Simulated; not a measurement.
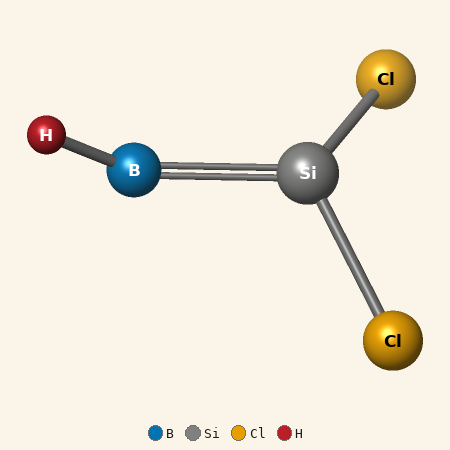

The geometry was computed by an optimisation with PBE0-D4/def2-TZVP. No frequency run is at hand to confirm it as a minimum. Level of theory: RKS PBE0-D4/def2-TZVPP.

What does the calculation give?

The species is BCl₂HSi (`B=[Si](Cl)Cl`).
- HOMO energy (Kohn–Sham orbital): −6.14 eV
- LUMO energy (Kohn–Sham orbital): −3.34 eV
- HOMO–LUMO gap: 2.80 eV

Cost: the PBE0-D4/def2-TZVPP run behind this (5 atoms in its input) took 2.1 s (wall time) on 2 threads of Intel Xeon Platinum 8488C. The host was shared, so the time is rough. The program was a development build.
